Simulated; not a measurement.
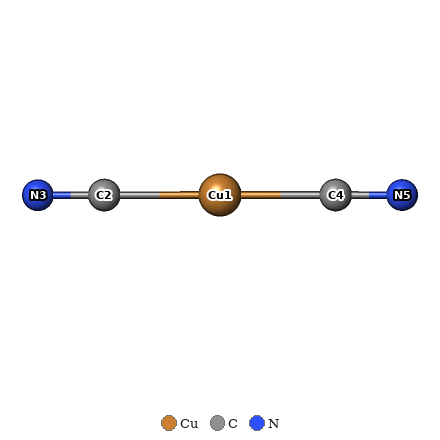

The system is [Cu(CN)2]-, charge −1; the picture shows the reference structure. The first coordinate is: angle C2–Cu1–C4 (carried through 180); the second: change of the bonds Cu1–C2, Cu1–C4, all alike. Nothing is relaxed (all other coordinates rigid). The scan uses a 9 × 9 grid. Points are written as (first, second). All energies are given in eV relative to the relaxed molecule at the same level. The calculation used an electronic-structure code, RHF/def2-SVPD.

Its coordinates:

```xyz
5

Cu    0.0009    0.0007    0.0000
C     0.0014    0.0108    1.9962
N    -0.0003    0.0159    3.1424
C    -0.0005   -0.0101   -1.9962
N    -0.0015   -0.0174   -3.1424
```

Range: angle C2–Cu1–C4 (carried through 180) from 140 to 220°; change of the bonds Cu1–C2, Cu1–C4, all alike from −0.220 to 0.339 Å.

What will the energy surface look like?

Answer. The lowest grid point is at (180°, −0.010 Å), 0.0011 eV from the relaxed molecule at the same level. No other kind of well shows on this grid. The highest grid point, (220°, −0.220 Å), lies 1.19 eV above the lowest. Round the minimum the two coordinates are nearly uncoupled.

```tsv
second ↓, first →	140	150	160	170	180	190	200	210	220
0.339	0.87	0.78	0.71	0.68	0.67	0.68	0.71	0.78	0.87
0.269	0.69	0.59	0.52	0.48	0.47	0.48	0.52	0.59	0.69
0.200	0.53	0.42	0.34	0.30	0.28	0.30	0.34	0.42	0.54
0.130	0.41	0.29	0.20	0.15	0.13	0.15	0.20	0.29	0.41
0.060	0.35	0.21	0.11	0.05	0.03	0.05	0.11	0.21	0.35
−0.010	0.35	0.20	0.09	0.02	0.00	0.02	0.09	0.20	0.36
−0.080	0.47	0.30	0.17	0.10	0.07	0.10	0.17	0.30	0.47
−0.150	0.73	0.54	0.39	0.31	0.28	0.31	0.40	0.54	0.73
−0.220	1.18	0.97	0.81	0.72	0.68	0.72	0.81	0.97	1.19
```

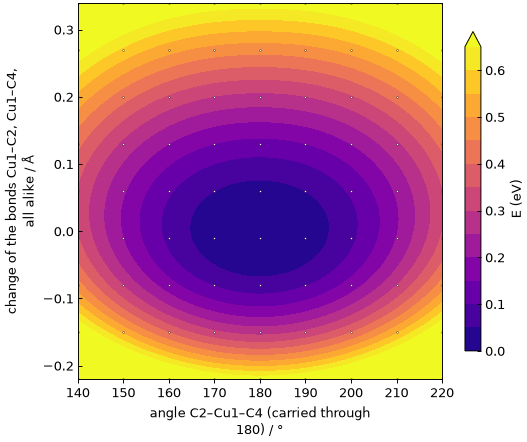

In the figure: filled contours, dots at the grid points, one colour for all values above the top of the scale. Between grid points the surface is interpolated.

Time for the 81 points that were run: 5.5 min on 1 thread of AMD EPYC 7R43 64-Core Processor (Zen 3) (shared host).
